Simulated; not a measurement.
# Neighbours in LaGaS₃, shell by shell

LaGaS₃ in the trigonal space group R3̄c; a = 6.850 Å and c = 15.170 Å. This is the relaxed structure, by PBEsol.

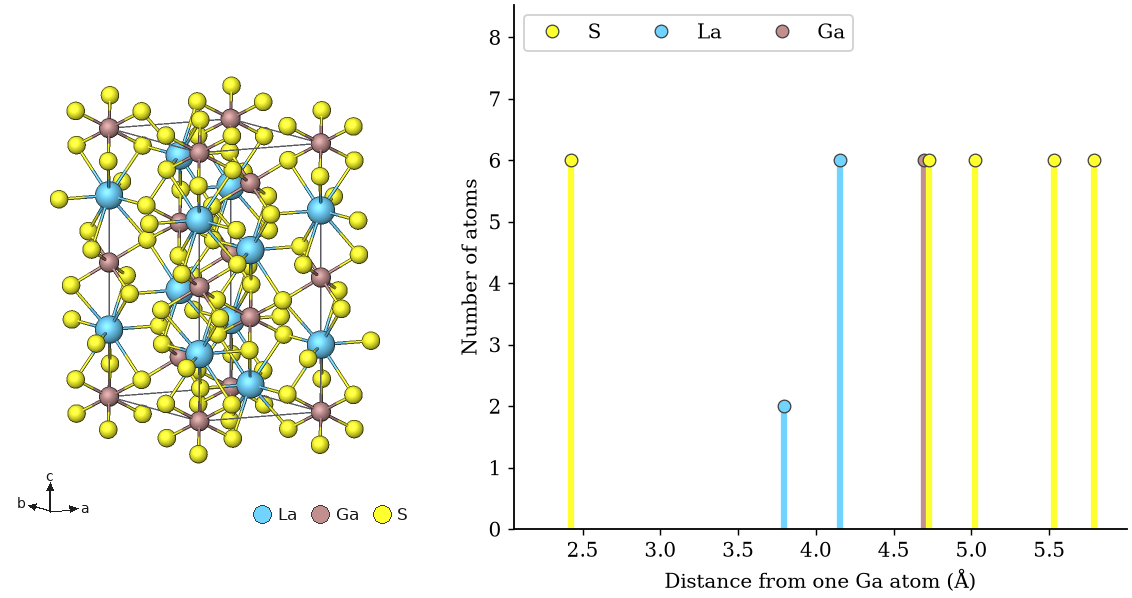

Counting outward from one Ga, the atoms come in shells: 6 S at 2.42 Å, 2 La at 3.79 Å, 6 La at 4.15 Å and 6 Ga at 4.69 Å. A pair distribution function has its peaks at these distances, each broadened by the atoms' motion. The nearest other Ga atoms lie 4.69 Å away, 1.94 times as far as the first shell.

| distance (Å) | element | atoms |
| --- | --- | --- |
| 2.424 | S | 6 |
| 3.792 | La | 2 |
| 4.152 | La | 6 |
| 4.694 | Ga | 6 |
| 4.727 | S | 6 |
| 5.020 | S | 6 |
| 5.533 | S | 6 |
| 5.786 | S | 6 |

This arrangement was built for the calculation; it isn't taken from a measured crystal.

The run (cell relaxation, PBEsol, LaGaS3, 10 atoms, k-mesh 6×6×6, cutoff 420 eV) took 10 s on 8 threads of Arm Neoverse V1, shared host.
